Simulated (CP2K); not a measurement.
# C2H6Hg (dimethylmercury): GFN2-xTB

Aim: the energy change on altering one bond length of C2H6Hg (dimethylmercury) at GFN2-xTB, from 2 runs. 

The calculation is run with CP2K 2026.2.

3 further runs of the same task are left out: 3 set aside as unsound or not needed.

### Step 1. Starting point

C2H6Hg: 9 atoms, total charge 0, spin state singlet. As SMILES, `[CH3][Hg][CH3]`. The coordinates come from a PBE0-D4/def2-TZVP relaxation.

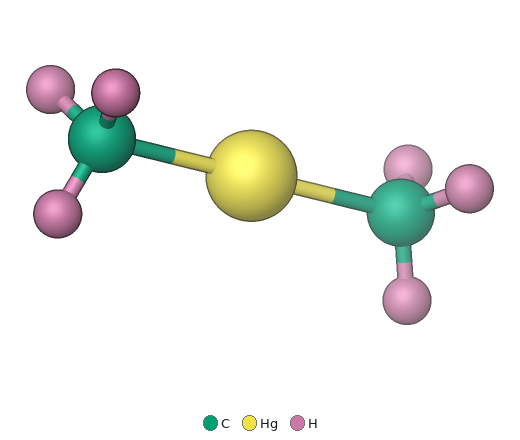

The structure, seen from a chosen angle (carbon teal, mercury yellow, hydrogen pink).

### Step 2. The energy at GFN2-xTB

File molecule.xyz:

```xyz
9

C     -1.045830     1.414420    -1.138450
Hg     0.000010     0.000010     0.000000
C      1.045840    -1.414420     1.138460
H     -1.947040     0.970830    -1.566580
H     -0.422980     1.785030    -1.955110
H     -1.340990     2.263000    -0.517950
H      0.592440    -2.402090     1.032790
H      2.085790    -1.476060     0.811450
H      1.032770    -1.140720     2.195410
```

File mol.inp:

```
&GLOBAL
  PROJECT mol
  RUN_TYPE ENERGY
  PRINT_LEVEL MEDIUM
&END GLOBAL

&FORCE_EVAL
  METHOD QUICKSTEP
  &DFT
    &QS
      METHOD XTB
      EPS_DEFAULT 1.0E-10
      &XTB
        GFN_TYPE TBLITE
        &TBLITE
          METHOD GFN2
        &END TBLITE
        CHECK_ATOMIC_CHARGES F
      &END XTB
    &END QS
    &POISSON
      PERIODIC NONE
      POISSON_SOLVER ANALYTIC
    &END POISSON
    &SCF
      SCF_GUESS ATOMIC
      EPS_SCF 1.0E-06
      MAX_SCF 150
      ADDED_MOS 2
      &DIAGONALIZATION
        ALGORITHM STANDARD
      &END DIAGONALIZATION
      &MIXING
        METHOD DIRECT_P_MIXING
        ALPHA 0.4
      &END MIXING
    &END SCF
    &PRINT
      &MOMENTS
        PERIODIC F
        REFERENCE COM
        MAX_MOMENT 1
      &END MOMENTS
      &MO ON
        ENERGIES T
        OCCUPATION_NUMBERS T
        NDIGITS 6
        &EACH
          QS_SCF 0
        &END EACH
        ADD_LAST NUMERIC
      &END MO
      &HIRSHFELD OFF
      &END HIRSHFELD
    &END PRINT
  &END DFT
  &SUBSYS
    &CELL
      ABC 16 16.7 16.2
      PERIODIC NONE
    &END CELL
    &TOPOLOGY
      COORD_FILE_NAME molecule.xyz
      COORD_FILE_FORMAT XYZ
      &CENTER_COORDINATES
      &END CENTER_COORDINATES
    &END TOPOLOGY
  &END SUBSYS
&END FORCE_EVAL
```

The run is started by

```
$ OMP_NUM_THREADS=1 cp2k.psmp -i mol.inp > mol.out 2>&1
```

What it wrote:

```text
CP2K| version string:                                       CP2K version 2026.2
[...]
 GLOBAL| Method name                                                        CP2K
[...]
 GLOBAL| Run type                                                         ENERGY
[...]
                             - Atoms:                                          9
[...]
                             - Spherical basis functions:                     18
[...]
 Number of electrons:                                                         16
[...]
  *** SCF run converged in    13 steps ***
[...]
  Fermi energy:                                                -0.18698997056590
[...]
 TB_DIPOLE| Moment [Debye]         -0.00000680       0.00001824      -0.00000909
 TB_DIPOLE| Derivative [a.u.]       0.00000000       0.00000000       0.00000000
[...]
 ENERGY| Total FORCE_EVAL ( QS ) energy [hartree]             -8.059505016778857
[...]
```

It took 0.2 s on 1 thread of Arm Neoverse V2, shared host.

### Step 3. The distorted shape

File molecule.xyz:

```xyz
9

C     -0.898260     0.990159    -1.448679
Hg     0.147580    -0.424251    -0.310229
C      1.193410    -1.838681     0.828231
H     -1.799470     0.546569    -1.876809
H     -0.275410     1.360769    -2.265339
H     -1.340990     2.263000    -0.517950
H      0.740010    -2.826351     0.722561
H      2.233360    -1.900321     0.501221
H      1.180340    -1.564981     1.885181
```

File molecule.inp:

```
&GLOBAL
    PROJECT_NAME molecule
    RUN_TYPE ENERGY
    PRINT_LEVEL MEDIUM
&END GLOBAL

&FORCE_EVAL
    METHOD Quickstep
    &DFT
        CHARGE 0
        MULTIPLICITY 1
        &QS
            METHOD XTB
            EPS_DEFAULT 1.0E-10
            &XTB
                GFN_TYPE TBLITE
                &TBLITE
                    METHOD GFN2
                &END TBLITE
                CHECK_ATOMIC_CHARGES F
            &END XTB
        &END QS
        &POISSON
            PERIODIC NONE
            POISSON_SOLVER ANALYTIC
        &END POISSON
        &SCF
            SCF_GUESS ATOMIC
            EPS_SCF 1.0E-06
            MAX_SCF 150
            ADDED_MOS 2
            &DIAGONALIZATION
                ALGORITHM STANDARD
            &END DIAGONALIZATION
            &MIXING
                METHOD DIRECT_P_MIXING
                ALPHA 0.4
            &END MIXING
        &END SCF
        &PRINT
            &MOMENTS
                PERIODIC F
                REFERENCE COM
                MAX_MOMENT 1
            &END MOMENTS
            &MO ON
                ENERGIES T
                OCCUPATION_NUMBERS T
                NDIGITS 6
                &EACH
                    QS_SCF 0
                &END EACH
                ADD_LAST NUMERIC
            &END MO
            &HIRSHFELD OFF
            &END HIRSHFELD
        &END PRINT
    &END DFT
    &SUBSYS
        &CELL
            ABC [angstrom] 16 17.1 16.2
            PERIODIC NONE
        &END CELL
        &TOPOLOGY
            COORD_FILE_NAME molecule.xyz
            COORD_FILE_FORMAT XYZ
            &CENTER_COORDINATES
            &END CENTER_COORDINATES
        &END TOPOLOGY
    &END SUBSYS
&END FORCE_EVAL
```

The run is started by

```
$ OMP_NUM_THREADS=1 cp2k.psmp -i molecule.inp -o molecule.out
```

What it wrote:

```text
CP2K| version string:                                       CP2K version 2026.2
[...]
 GLOBAL| Method name                                                        CP2K
[...]
 GLOBAL| Run type                                                         ENERGY
[...]
                             - Atoms:                                          9
[...]
                             - Spherical basis functions:                     18
[...]
 Number of electrons:                                                         16
[...]
  *** SCF run converged in    14 steps ***
[...]
  Fermi energy:                                                -0.24089709969243
[...]
 TB_DIPOLE| Moment [Debye]          0.19708868      -0.51512032      -0.30420875
 TB_DIPOLE| Derivative [a.u.]       0.00000000       0.00000000       0.00000000
[...]
 ENERGY| Total FORCE_EVAL ( QS ) energy [hartree]             -7.997462935470437
[...]
```

It took 0.2 s on 1 thread of Arm Neoverse V2, shared host.

### Step 4. Outcome

At GFN2-xTB:

```
                                                         quantity          value
                                        first shape: total energy    -8.05951 Eh
           first shape: dipole moment (from atomic charges alone)         0.00 D
                                         first shape: HOMO energy       -9.42 eV
                                         first shape: LUMO energy       -4.19 eV
                                       first shape: HOMO–LUMO gap        5.23 eV
                                   first shape: dispersion energy   -9.06 kJ/mol
                                    distorted shape: total energy    -7.99746 Eh
       distorted shape: dipole moment (from atomic charges alone)         0.63 D
                                     distorted shape: HOMO energy       -9.55 eV
                                     distorted shape: LUMO energy       -5.66 eV
                                   distorted shape: HOMO–LUMO gap        3.89 eV
                               distorted shape: dispersion energy  -10.31 kJ/mol
energy change with the C1–H6 bond stretched from 1.092 to 1.638 Å       1.688 eV
```

In words: One bond (distorted shape) is far stretched, which a spin-restricted single reference describes badly. With the C1–H6 bond stretched from 1.092 to 1.638 Å the energy rises by 1.69 eV (163 kJ/mol). The first shape isn't relaxed at this level, so the change isn't measured from a minimum. A restricted reference can't describe the breaking bond well at this length. The dipole (distorted shape) comes from point charges on the atoms alone, without atomic dipoles, so it is partial.
